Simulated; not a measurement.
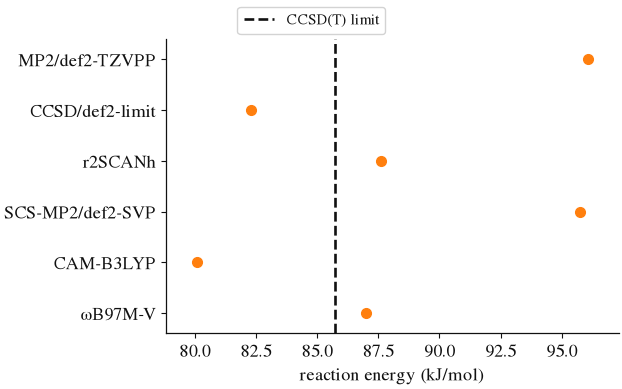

Electronic reaction energy of CH₅BGaNS ([GaH2][NH]B1CS1) + H₂ ([H][H]) → CH₃BS (B1CS1) + GaNH₄ ([NH2][GaH2]) (SMILES in brackets) at several levels (functionals in def2-TZVPP unless a basis is named), isolated molecules at PBE0-D4 triple-zeta geometries, minima by their frequencies, no zero-point or thermal terms. The line is frozen-core CCSD(T) at the basis limit (MP2 extrapolated from triple and quadruple zeta, plus CCSD(T) less MP2 in a smaller set). No dispersion term is added to r2SCANh and CAM-B3LYP. The distance of MP2/def2-TZVPP and SCS-MP2/def2-SVP to the limit includes basis error.

What do zero-point energy and temperature add?

Zero-point change 15.5 kJ/mol; at 298.15 K and 1 bar the CCSD(T) limit plus thermal terms gives an enthalpy of reaction of 96.9 and a free energy of 84.6 kJ/mol (harmonic PBE0-D4 modes, ideal gas).

Which level comes closest to the line (CCSD(T) limit), and which misses most?

Closest ωB97M-V (87.0 kJ/mol), against 85.7 kJ/mol; farthest MP2/def2-TZVPP (96.1 kJ/mol).

Caveats: no scalar relativity up to krypton; outer-core shells are correlated without core-valence functions, which makes the correlated values less sure; one conformer of each flexible molecule.
